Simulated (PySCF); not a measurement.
# C2H4O (acetaldehyde): levels of theory compared

We compute a comparison of 6 runs (B2PLYP/def2-SVPD, BLYP/def2-SVPD, CAM-B3LYP/def2-SVPD, PBE/def2-SVPD, PBE0/def2-SVPD, wB97X/def2-SVPD) of C2H4O (acetaldehyde). Input form: a Python script.

The results are computed with PySCF 2.14.0.

1 further run of the same task is left out (set aside as unsound or not needed).

**1. The molecule**

The species is C2H4O (7 atoms), meant as a singlet with charge 0. SMILES: `CC=O`. Geometry: relaxed at PBE0-D4/def2-TZVP.

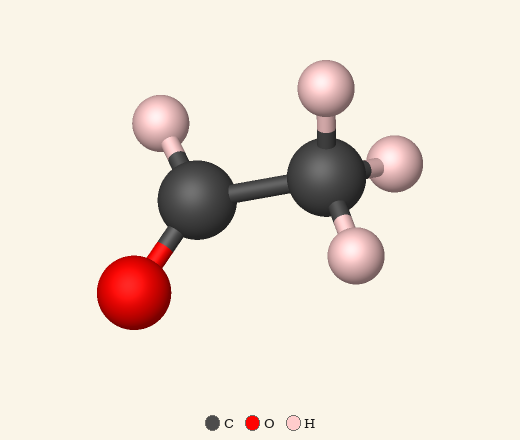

The structure, seen from a chosen angle (carbon dark grey, oxygen red, hydrogen pink).

**2. The energy at B2PLYP/def2-SVPD (run 1)**

The input, run.py:

```python
# CC=O
from pyscf import gto, dft, mp

mol = gto.M(
    atom='''
C     -0.944617     0.602785    -0.484110
C      1.262261    -0.799675     0.581809
O      2.946537    -1.687431    -0.649556
H     -2.696526    -0.342248     0.078669
H     -0.824034     0.714619    -2.535483
H     -1.011684     2.502016     0.332800
H      1.268063    -0.990065     2.675909
''',
    spin=0,
    max_memory=1860,
    unit='bohr',
    basis='def2-svpd',
    charge=0,
    verbose=3,
)

mf = dft.RKS(mol, xc='0.53*HF + 0.47*B88, 0.73*LYP')
mf.conv_tol = 1e-10
mf.grids.level = 5
mf.kernel()
if not mf.converged:
    mf = mf.newton().run(mf.mo_coeff, mf.mo_occ)

pt = mp.MP2(mf, frozen=3).run()
e_tot = mf.e_tot + 0.27 * pt.e_corr
print('PT2 part  %.8f' % (0.27 * pt.e_corr))
print('E = %.10f Eh' % e_tot)
```

The run is started by

```console
OMP_NUM_THREADS=1 python run.py
```

Log:

```text
converged SCF energy = -153.417162036465
E(RMP2) = -154.002130216045  E_corr = -0.584968179580144
E(SCS-RMP2) = -153.993752668409  E_corr = -0.576590631943921
PT2 part  -0.15794141
E = -153.5751034450 Eh
```

Run time: 13 s. Hardware: 1 thread of Arm Neoverse V2, shared host; peak memory 0.47 GiB.

**3. The energy at BLYP/def2-SVPD (run 2)**

The input, run.py:

```python
from pyscf import gto, dft

mol = gto.M(
    atom=[
    ('C', (-0.499870, 0.318980, -0.256180)),
    ('C', (0.667960, -0.423170, 0.307880)),
    ('O', (1.559240, -0.892950, -0.343730)),
    ('H', (-1.426940, -0.181110, 0.041630)),
    ('H', (-0.436060, 0.378160, -1.341720)),
    ('H', (-0.535360, 1.324010, 0.176110)),
    ('H', (0.671030, -0.523920, 1.416030)),
],
    verbose=4,
    basis='def2-svpd',
    max_memory=1860,
)

mf = dft.RKS(mol)
mf.xc = 'blyp'
mf.conv_tol = 1e-10
mf.grids.level = 5
mf.kernel()
if not mf.converged:
    mf = mf.newton().run(mf.mo_coeff, mf.mo_occ)

etot = mf.e_tot
print(f'total energy: {etot:.8f} hartree')
```

The run is started by

```console
OMP_NUM_THREADS=1 python run.py
```

Log:

```text
PySCF version 2.14.0

[... 79 lines left out ...]
converged SCF energy = -153.674891807387
total energy: -153.67489181 hartree
```

Wall time 13 s (1 thread of Arm Neoverse V2, shared host); peak memory 0.47 GiB.

Runs 3 to 5 aren't shown in full; the table further down has their settings and results.

**4. The energy at wB97X/def2-SVPD (run 6)**

The input, input.py:

```python
from pyscf import gto, dft

molecule = gto.M(
    atom=[
    ('C', (-0.499870, 0.318980, -0.256180)),
    ('C', (0.667960, -0.423170, 0.307880)),
    ('O', (1.559240, -0.892950, -0.343730)),
    ('H', (-1.426940, -0.181110, 0.041630)),
    ('H', (-0.436060, 0.378160, -1.341720)),
    ('H', (-0.535360, 1.324010, 0.176110)),
    ('H', (0.671030, -0.523920, 1.416030)),
],
    charge=0,
    verbose=3,
    basis='def2-svpd',
    max_memory=1860,
)

mf = dft.RKS(molecule)
mf.xc = 'wb97x'
mf.grids.level = 5
mf.conv_tol = 1e-10
mf.kernel()
if not mf.converged:
    mf = mf.newton().run(mf.mo_coeff, mf.mo_occ)

e_tot = mf.e_tot
print('E(%s) = %.9f' % ('WB97X', e_tot))
```

The run is started by

```console
OMP_NUM_THREADS=1 python input.py
```

Log:

```text
converged SCF energy = -153.684415695577
E(WB97X) = -153.684415696
```

Run time: 17 s. Hardware: 1 thread of Arm Neoverse V2, shared host; peak memory 0.46 GiB.

**5. The series**

```tsv
run	level	frozen core orbitals	energy (Eh)	dipole moment (D)	HOMO energy (eV)	LUMO energy (eV)	wall time
1	B2PLYP/def2-SVPD	3	-153.575103	3.06	-9.15	0.88	13 s
2	BLYP/def2-SVPD	–	-153.674892	2.80	-5.91	-1.90	13 s
3	CAM-B3LYP/def2-SVPD	–	-153.654414	2.99	-9.07	0.45	17 s
4	PBE/def2-SVPD	–	-153.540854	2.78	-5.97	-2.00	13 s
5	PBE0/def2-SVPD	–	-153.548558	2.91	-7.58	-0.78	12 s
6	wB97X/def2-SVPD	–	-153.684416	2.98	-10.06	1.62	17 s
```

**6. What came out**

| quantity | value |
| --- | --- |
| run 6: total energy | -153.68442 Eh |
| run 6: dipole moment | 2.98 D |
| run 6: HOMO energy | -10.06 eV |
| run 6: LUMO energy | 1.62 eV |
| run 6: HOMO–LUMO gap | 11.68 eV |

The dipole moment (its size) runs from 2.78 D (PBE/def2-SVPD) to 3.06 D (B2PLYP/def2-SVPD). A double hybrid's value is that of its SCF part. The HOMO–LUMO gap runs from 3.96 eV (PBE/def2-SVPD) to 11.68 eV (wB97X/def2-SVPD). Totals of different functionals can't be ranked against each other. All runs together took 84 s, the longest 17 s.
